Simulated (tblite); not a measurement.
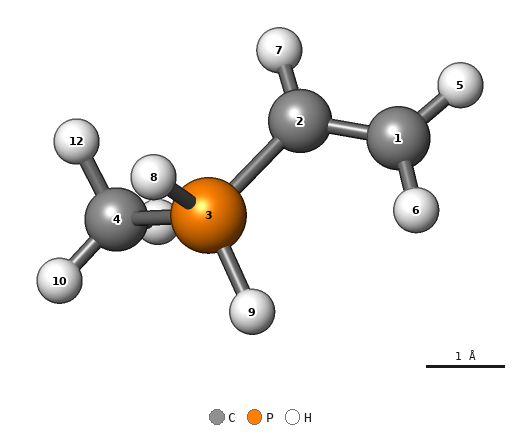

Fig. 1: The starting structure (ball-and-stick view, seen at a tilt; atoms are numbered from 1 in the order of the input). Bond lengths as drawn: C–C 1.34 Å, C–H 1.08 to 1.14 Å, C–P 1.77 to 1.83 Å and H–P 1.40 to 1.42 Å.

Run report: C₃H₈P (charge +1), geometry relaxation (part 1 of 2)

C₃H₈P, charge +1, SMILES C=C[PH2+]C, computed with GFN2-xTB geometry optimisation, gas phase (tblite 0.8.0).

It belongs to a series of runs on one base structure; here: nBu replaced by vinyl.

**The input**
```
{"job": {"kind": "relax", "xc": "GFN2-xTB", "basis": "xTB"}, "charge": 1, "multiplicity": 1}
C      2.061600    -0.662700    -0.161200
C      0.971800    -0.218200     0.480600
P     -0.589200    -0.457500    -0.326700
C     -1.562300     1.036600     0.092500
H      3.062600    -0.576500     0.245000
H      1.922000    -1.132800    -1.152100
H      1.068100     0.252600     1.468000
H     -1.242800    -1.547300     0.301300
H     -0.477400    -0.653900    -1.707700
H     -2.522700     1.056800    -0.430100
H     -0.951500     1.937300    -0.049600
H     -1.739100     0.964900     1.214000
```

The first line tells a small driver script what to run in tblite; the rest is the geometry in Å.

Run on 1 CPU thread, shared host.

Command:
```bash
OMP_NUM_THREADS=1 python <driver script> task.json out
```

**What the program printed**
```
step      E/eV     max force
  0    -341.11171    1.557
  1    -341.20659    0.708
  2    -341.25040    0.695
  3    -341.27477    0.551
  4    -341.30183    0.322
  5    -341.31262    0.239
  6    -341.32097    0.247
  7    -341.32932    0.237
  8    -341.33508    0.205
  9    -341.33954    0.201
 10    -341.34366    0.195
 11    -341.34748    0.168
 12    -341.35024    0.126
 13    -341.35167    0.085
 14    -341.35259    0.080
 15    -341.35377    0.113
 16    -341.35512    0.105
 17    -341.35605    0.069
 18    -341.35649    0.056
 19    -341.35677    0.057
 20    -341.35716    0.060
 21    -341.35762    0.064
 22    -341.35800    0.058
 23    -341.35826    0.039
 24    -341.35852    0.049
 25    -341.35891    0.067
 26    -341.35940    0.063
 27    -341.35982    0.050
 28    -341.36011    0.042
 29    -341.36037    0.051
 30    -341.36078    0.067
 31    -341.36133    0.065
 32    -341.36179    0.053
 33    -341.36205    0.048
 34    -341.36223    0.039
 35    -341.36243    0.043
 36    -341.36266    0.039
 37    -341.36288    0.046
 38    -341.36306    0.050
 39    -341.36326    0.041
 40    -341.36354    0.046
 41    -341.36388    0.050
 42    -341.36420    0.047
 43    -341.36446    0.058
 44    -341.36475    0.056
 45    -341.36507    0.065
 46    -341.36538    0.053
 47    -341.36558    0.027
 48    -341.36569    0.021
 49    -341.36575    0.020
 50    -341.36581    0.018
 51    -341.36587    0.022
 52    -341.36595    0.018
 53    -341.36604    0.029
 54    -341.36614    0.028
 55    -341.36624    0.027
 56    -341.36636    0.028
 57    -341.36651    0.032
 58    -341.36676    0.044
 59    -341.36700    0.044
 60    -341.36723    0.045
 61    -341.36741    0.036
 62    -341.36757    0.032
 63    -341.36772    0.029
 64    -341.36781    0.019
 65    -341.36784    0.015
 66    -341.36786    0.012
 67    -341.36787    0.012
 68    -341.36789    0.010
 69    -341.36792    0.012
 70    -341.36794    0.016
 71    -341.36798    0.021
 72    -341.36804    0.024
 73    -341.36814    0.024
 74    -341.36826    0.023
 75    -341.36839    0.025
 76    -341.36849    0.027
 77    -341.36856    0.025
 78    -341.36865    0.019
 79    -341.36878    0.021
 80    -341.36890    0.024
 81    -341.36901    0.022
 82    -341.36909    0.017
 83    -341.36915    0.018
 84    -341.36922    0.019
 85    -341.36930    0.018
 86    -341.36936    0.033
 87    -341.36940    0.014
 88    -341.36942    0.013
 89    -341.36944    0.011
 90    -341.36946    0.012
 91    -341.36947    0.010
 92    -341.36948    0.005
```

**Trajectory as extended XYZ (Å, eV, eV/Å), 18 of the 93 frames kept, from step=0 to step=92**
```
12
Properties=species:S:1:pos:R:3:forces:R:3 step=0 energy=-341.11171
C     2.0616   -0.6627   -0.1612   -0.3670  -0.1010  -0.3370
C     0.9718   -0.2182    0.4806    1.2830  -0.3680  -0.1920
P    -0.5892   -0.4575   -0.3267   -1.1240   0.6140   0.8850
C    -1.5623    1.0366    0.0925    0.1000  -0.5780   1.0500
H     3.0626   -0.5765    0.2450   -0.2150  -0.0420  -0.1670
H     1.9220   -1.1328   -1.1521    0.4820   0.2730   0.6700
H     1.0681    0.2526    1.4680   -0.4150  -0.1800  -0.4720
H    -1.2428   -1.5473    0.3013    0.2750   0.4150  -0.6520
H    -0.4774   -0.6539   -1.7077    0.0340  -0.0890   0.5360
H    -2.5227    1.0568   -0.4301    0.2380   0.1940   0.1070
H    -0.9515    1.9373   -0.0496   -0.2860  -0.2000  -0.2930
H    -1.7391    0.9649    1.2140   -0.0050   0.0630  -1.1350
12
Properties=species:S:1:pos:R:3:forces:R:3 step=5 energy=-341.31262
C     2.0756   -0.6711   -0.1757    0.1590  -0.1090  -0.1410
C     0.9979   -0.2455    0.4627    0.0940   0.0250   0.0910
P    -0.6072   -0.4225   -0.2723   -0.1320  -0.0770   0.0670
C    -1.5686    1.0287    0.1215   -0.0650   0.0200   0.1790
H     3.0648   -0.5802    0.2318    0.1160   0.0210   0.0440
H     1.9786   -1.1349   -1.1435    0.2000  -0.0600  -0.0860
H     1.0318    0.2368    1.4306    0.0070  -0.0070   0.0640
H    -1.2348   -1.5271    0.2418   -0.1230  -0.1360  -0.0020
H    -0.4847   -0.6546   -1.6158    0.0090   0.0050  -0.1350
H    -2.5065    1.0761   -0.4179   -0.1990  -0.0220  -0.1000
H    -0.9804    1.9181   -0.0831    0.0600   0.1960  -0.0790
H    -1.7655    0.9755    1.1936   -0.1270   0.1440   0.0970
12
Properties=species:S:1:pos:R:3:forces:R:3 step=11 energy=-341.34748
C     2.1082   -0.6856   -0.1862    0.0110  -0.0020  -0.0060
C     1.0221   -0.2690    0.4519   -0.1670  -0.0070   0.0150
P    -0.6242   -0.4260   -0.2479    0.0850  -0.0410  -0.0530
C    -1.5928    1.0461    0.1412    0.0650  -0.1420  -0.0100
H     3.0934   -0.5760    0.2351    0.0110   0.0280   0.0550
H     2.0622   -1.1522   -1.1584    0.0080  -0.0080   0.0020
H     1.0454    0.2155    1.4248    0.0990  -0.0890  -0.0650
H    -1.2707   -1.5550    0.2253    0.0430   0.1330  -0.0060
H    -0.4949   -0.6425   -1.6064   -0.0780   0.0710   0.1050
H    -2.5268    1.0711   -0.4165   -0.0670  -0.0370  -0.0330
H    -1.0046    1.9327   -0.0997   -0.0050   0.0450  -0.0070
H    -1.8161    1.0404    1.2109   -0.0060   0.0490   0.0030
12
Properties=species:S:1:pos:R:3:forces:R:3 step=16 energy=-341.35512
C     2.1162   -0.6901   -0.1889   -0.0080  -0.0010   0.0180
C     1.0222   -0.2844    0.4458    0.0960  -0.0090  -0.0230
P    -0.6214   -0.4236   -0.2446   -0.0270   0.0760   0.0190
C    -1.5963    1.0405    0.1410   -0.0390   0.0950  -0.0220
H     3.0933   -0.5668    0.2515   -0.0230  -0.0180  -0.0060
H     2.0860   -1.1576   -1.1609    0.0140   0.0090  -0.0080
H     1.0720    0.1893    1.4188   -0.0160  -0.0110   0.0540
H    -1.2740   -1.5383    0.2267   -0.0230  -0.0460   0.0480
H    -0.5177   -0.6215   -1.5992   -0.0180   0.0150  -0.0610
H    -2.5350    1.0521   -0.4193    0.0710  -0.0380   0.0310
H    -1.0178    1.9356   -0.1067   -0.0490  -0.0380  -0.0280
H    -1.8261    1.0640    1.2099    0.0220  -0.0360  -0.0240
12
Properties=species:S:1:pos:R:3:forces:R:3 step=22 energy=-341.35800
C     2.1217   -0.6940   -0.1891    0.0210   0.0040  -0.0100
C     1.0287   -0.2863    0.4443   -0.0050  -0.0210   0.0160
P    -0.6206   -0.4156   -0.2427    0.0190  -0.0150  -0.0060
C    -1.5978    1.0466    0.1394   -0.0050  -0.0240  -0.0010
H     3.0954   -0.5746    0.2575    0.0150  -0.0240   0.0160
H     2.1023   -1.1537   -1.1650   -0.0220   0.0240  -0.0070
H     1.0775    0.1681    1.4286   -0.0180  -0.0080  -0.0130
H    -1.2749   -1.5304    0.2403    0.0240   0.0330  -0.0100
H    -0.5366   -0.6037   -1.6031    0.0090  -0.0160   0.0120
H    -2.5339    1.0328   -0.4181   -0.0570  -0.0040  -0.0090
H    -1.0367    1.9443   -0.1258    0.0010   0.0190   0.0010
H    -1.8238    1.0658    1.2078    0.0170   0.0300   0.0110
12
Properties=species:S:1:pos:R:3:forces:R:3 step=27 energy=-341.35982
C     2.1303   -0.6937   -0.1877   -0.0240  -0.0170   0.0120
C     1.0344   -0.2941    0.4467    0.0050   0.0240  -0.0150
P    -0.6139   -0.4088   -0.2449   -0.0180   0.0340  -0.0020
C    -1.6025    1.0478    0.1341   -0.0110   0.0330  -0.0010
H     3.1050   -0.5982    0.2644   -0.0260   0.0010   0.0080
H     2.1049   -1.1349   -1.1718    0.0060   0.0160  -0.0180
H     1.0699    0.1490    1.4359    0.0290  -0.0130   0.0230
H    -1.2660   -1.5163    0.2496   -0.0050  -0.0230  -0.0080
H    -0.5430   -0.6005   -1.6043    0.0310  -0.0270  -0.0110
H    -2.5480    1.0166   -0.4122    0.0270  -0.0060   0.0420
H    -1.0585    1.9543   -0.1421   -0.0100  -0.0290  -0.0210
H    -1.8114    1.0781    1.2064   -0.0030   0.0070  -0.0090
12
Properties=species:S:1:pos:R:3:forces:R:3 step=32 energy=-341.36179
C     2.1318   -0.6993   -0.1858    0.0000   0.0420  -0.0330
C     1.0380   -0.2925    0.4471   -0.0170  -0.0170   0.0290
P    -0.6107   -0.3954   -0.2478    0.0170  -0.0440   0.0120
C    -1.6091    1.0551    0.1308    0.0150  -0.0290   0.0010
H     3.1035   -0.6268    0.2773   -0.0260  -0.0040   0.0010
H     2.1120   -1.1041   -1.1862   -0.0030  -0.0040   0.0130
H     1.0757    0.1180    1.4510    0.0080  -0.0080  -0.0100
H    -1.2562   -1.5054    0.2530   -0.0050   0.0020  -0.0110
H    -0.5349   -0.6081   -1.6059    0.0150   0.0230   0.0260
H    -2.5646    0.9955   -0.3907   -0.0370   0.0110  -0.0160
H    -1.0856    1.9620   -0.1745    0.0090   0.0250  -0.0260
H    -1.7987    1.1003    1.2056    0.0240   0.0030   0.0140
12
Properties=species:S:1:pos:R:3:forces:R:3 step=38 energy=-341.36306
C     2.1290   -0.6909   -0.1903    0.0000  -0.0440   0.0230
C     1.0365   -0.2981    0.4536   -0.0070   0.0070   0.0030
P    -0.6100   -0.3950   -0.2444    0.0020  -0.0080  -0.0010
C    -1.6112    1.0563    0.1263    0.0060  -0.0070   0.0020
H     3.0962   -0.6395    0.2832    0.0190   0.0340  -0.0210
H     2.1117   -1.0877   -1.1936   -0.0140   0.0180   0.0040
H     1.0818    0.1001    1.4618   -0.0140  -0.0130   0.0010
H    -1.2565   -1.5063    0.2520   -0.0100   0.0070  -0.0090
H    -0.5203   -0.6051   -1.6010    0.0000   0.0120   0.0040
H    -2.5766    0.9882   -0.3781   -0.0020  -0.0100   0.0050
H    -1.0998    1.9639   -0.2001    0.0120  -0.0100  -0.0130
H    -1.7796    1.1135    1.2045    0.0080   0.0130   0.0010
12
Properties=species:S:1:pos:R:3:forces:R:3 step=43 energy=-341.36446
C     2.1259   -0.6937   -0.1858    0.0000   0.0570  -0.0120
C     1.0344   -0.3089    0.4652    0.0060  -0.0160   0.0090
P    -0.6097   -0.3965   -0.2391    0.0030   0.0080  -0.0110
C    -1.6119    1.0565    0.1203    0.0150   0.0070   0.0100
H     3.0971   -0.6394    0.2794   -0.0010   0.0000  -0.0040
H     2.1042   -1.0592   -1.2006   -0.0040  -0.0240   0.0040
H     1.0808    0.0688    1.4802   -0.0180  -0.0070   0.0260
H    -1.2653   -1.5071    0.2473   -0.0020   0.0070  -0.0170
H    -0.5016   -0.5920   -1.5950   -0.0190  -0.0230  -0.0230
H    -2.5905    0.9720   -0.3567    0.0210  -0.0190   0.0210
H    -1.1148    1.9583   -0.2425    0.0170  -0.0070  -0.0120
H    -1.7474    1.1405    1.2011   -0.0180   0.0160   0.0080
12
Properties=species:S:1:pos:R:3:forces:R:3 step=49 energy=-341.36575
C     2.1241   -0.6829   -0.1850    0.0030  -0.0030  -0.0010
C     1.0321   -0.3202    0.4777    0.0000   0.0050  -0.0060
P    -0.6082   -0.3973   -0.2379    0.0060  -0.0140   0.0030
C    -1.6068    1.0581    0.1190    0.0060  -0.0050   0.0010
H     3.0987   -0.6348    0.2740   -0.0090   0.0080   0.0080
H     2.0965   -1.0414   -1.2027    0.0030   0.0130   0.0040
H     1.0735    0.0392    1.5005   -0.0070  -0.0090  -0.0110
H    -1.2744   -1.5059    0.2366   -0.0030  -0.0070  -0.0020
H    -0.4942   -0.5883   -1.5952   -0.0150  -0.0110   0.0060
H    -2.5942    0.9532   -0.3336   -0.0050   0.0060  -0.0080
H    -1.1209    1.9508   -0.2789    0.0030   0.0130   0.0030
H    -1.7251    1.1688    1.1994    0.0160   0.0030   0.0020
```

The GFN2-xTB geometry optimisation behind this (12 atoms in its input) took 0.55 s (wall time) on one thread of Arm Neoverse N1, with a peak memory of 0.18 GiB. The machine was shared with other jobs, which can slow a run.
